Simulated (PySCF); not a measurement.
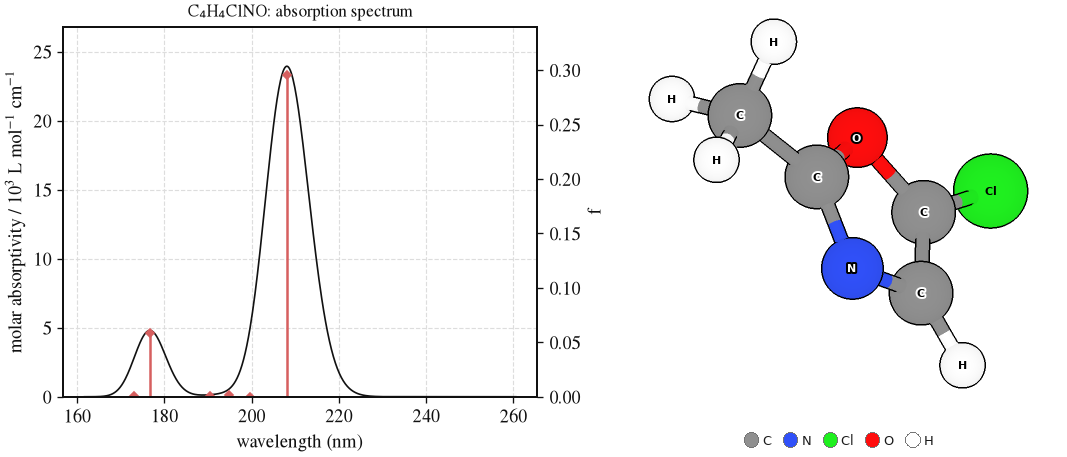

Computed absorption of C₄H₄ClNO, SMILES Cc1ncc(Cl)o1. Vertical TDDFT excitations, PBE0/def2-SVPD in PySCF, at a GFN2-xTB geometry (no frequency check), gas phase. The lowest 6 singlet states are shown; each is broadened by a Gaussian of 1/e half-width 0.20 eV. Sticks give oscillator strengths (right axis).

Where is the lowest singlet, and is it bright?

Answer. S1 lies at 5.96 eV (208 nm) with f = 0.296, mainly HOMO → LUMO (97 %); it is bright.

Does any vertical transition fall in the visible?

Answer. No singlet lies below 3.1 eV (beyond 400 nm), so at this level no vertical transition falls in the visible.

List the transitions behind the spectrum.

Answer.
| state | E (eV) | λ (nm) | f | main character |
| --- | --- | --- | --- | --- |
| S1 | 5.96 | 208 | 0.296 | HOMO → LUMO (97 %) |
| S2 | 6.21 | 200 | 0.000 | HOMO → LUMO+1 (74 %) |
| S3 | 6.36 | 195 | 0.002 | HOMO−1 → LUMO (93 %) |
| S4 | 6.51 | 190 | 0.001 | HOMO → LUMO+2 (70 %) |
| S5 | 7.02 | 177 | 0.059 | HOMO → LUMO+3 (82 %) |
| S6 | 7.17 | 173 | 0.001 | HOMO → LUMO+4 (91 %) |

Caveats: states above the negative HOMO energy depend on the basis; the tight-binding geometry is rougher than a DFT one and adds to the error; core orbitals are frozen in the response.

Run time: the TDDFT PBE0/def2-SVPD run behind this (11 atoms in its input) took 29 s on one thread of Arm Neoverse V1, with a peak memory of 0.73 GiB. The host was shared, so the time is rough.
